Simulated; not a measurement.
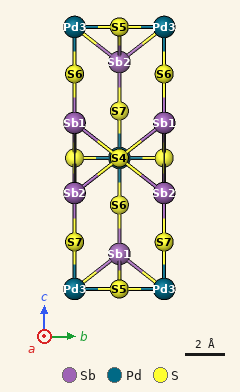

Starting structure of crystalline Sb₂PdS₄ (built on the K2MgH4-139 type type). A ball-and-stick model of the conventional cell (2 times the calculation's cell), seen along the a axis. Lengths and directions refer to the drawn axes.

Method: DFT, r2SCAN+rVV10, plane waves, PAW.

Input
```yaml
crystal:
  lattice:
    - [-2.3125846675, 2.3125846675, 6.7635180323]
    - [2.3125846675, -2.3125846675, 6.7635180323]
    - [2.3125846675, 2.3125846675, -6.7635180323]
  atoms:
    - { symbol: Sb, position: [0.6339800939, 0.6339800939, 0.0] }
    - { symbol: Sb, position: [0.3660199061, 0.3660199061, 0.0] }
    - { symbol: Pd, position: [0.0, 0.0, 0.0] }
    - { symbol: S, position: [0.0, 0.5, 0.5] }
    - { symbol: S, position: [0.5, 0.0, 0.5] }
    - { symbol: S, position: [0.8206891757, 0.8206891757, 0.0] }
    - { symbol: S, position: [0.1793108243, 0.1793108243, 0.0] }
kpoints:
  mp_grid: { grid: [8, 8, 8] }
hamiltonian:
  xc: r2scan
  dispersion: rvv10
scf:
  occupations: { method: fermi_dirac, width: 0.03 }
relax:
  f_tol: 0.01
  cell: {}
  max_steps: 120
output:
  write_density: true
  write_potential: true
  elf: true
  volumetric_format: npy
```

Run as
```bash
dft run input.yaml --threads 4 --pin off --max-ram 4608MiB --backend cpu --events-out ev --progress --plain --runs-dir out
```

Predict the outcome.

Answer. The energy falls by 5.1 meV per atom in 6 accepted moves (7 points after the start). The largest force component goes from 0.27 to 0.0025 eV/Å. Pressure: 1.83 GPa at the start and 0.00 GPa at the end. The SCF was repeated once at an unchanged geometry on a basis and grid sized afresh for the cell, which shifted the energy by 0.2 meV per atom at most. The largest moves relative to the cell, 0.045 Å, are those of S6 and S7. S6 goes along −c. Largest moves by element: S 0.045 Å, Sb 0.009 Å. Pd stays in place. The drawn cell changes as follows: a = b 4.625 → 4.690 Å (+1.4 %), c 13.527 → 13.502 Å (−0.2 %); the volume changes by +2.6 %. Near-neighbour distances that change, for instance: Sb1–S6 2.526 → 2.467 Å, Pd3–S6 2.426 → 2.466 Å, Pd3–S4 2.313 → 2.345 Å, Sb1–S4 2.938 → 2.967 Å. The space group stays I4/mmm (No. 139). Cost: 6.2 min on 4 threads of AMD EPYC (Zen 3), on a shared host, peak memory 2 GiB.

Step by step:

```json
{"step": "0", "E − E(0), meV/atom": "0.00", "largest force component, eV/Å": "0.2655", "pressure, GPa": "1.83", "volume, Å³/atom": "20.670", "note": ""}
{"step": "1", "E − E(0), meV/atom": "-1.28", "largest force component, eV/Å": "0.2928", "pressure, GPa": "-0.73", "volume, Å³/atom": "21.318", "note": ""}
{"step": "2", "E − E(0), meV/atom": "-3.81", "largest force component, eV/Å": "0.1773", "pressure, GPa": "-0.50", "volume, Å³/atom": "21.249", "note": ""}
{"step": "3", "E − E(0), meV/atom": "-4.10", "largest force component, eV/Å": "0.1322", "pressure, GPa": "-0.28", "volume, Å³/atom": "21.200", "note": ""}
{"step": "4", "E − E(0), meV/atom": "-4.61", "largest force component, eV/Å": "0.0742", "pressure, GPa": "0.07", "volume, Å³/atom": "21.139", "note": ""}
{"step": "5", "E − E(0), meV/atom": "-4.93", "largest force component, eV/Å": "0.0099", "pressure, GPa": "0.00", "volume, Å³/atom": "21.207", "note": ""}
{"step": "6", "E − E(0), meV/atom": "-4.95", "largest force component, eV/Å": "0.0023", "pressure, GPa": "0.00", "volume, Å³/atom": "21.217", "note": ""}
{"step": "7", "E − E(0), meV/atom": "-5.11", "largest force component, eV/Å": "0.0025", "pressure, GPa": "0.00", "volume, Å³/atom": "21.217", "note": "same geometry, new basis"}
```

The structure at the end:

```
Sb Pd S
1.0
    -2.34517    2.34517    6.75101
     2.34517   -2.34517    6.75101
     2.34517    2.34517   -6.75101
Sb Pd S
2 1 4
Direct
  0.63465 0.63465 0.00000
  0.36535 0.36535 0.00000
  0.00000 0.00000 0.00000
  0.00000 0.50000 0.50000
  0.50000 0.00000 0.50000
  0.81734 0.81734 0.00000
  0.18266 0.18266 0.00000
```

After the run, drawn alike:

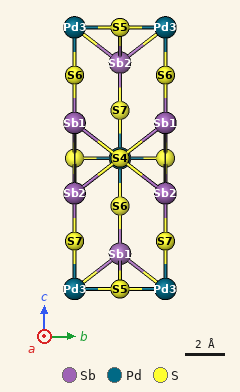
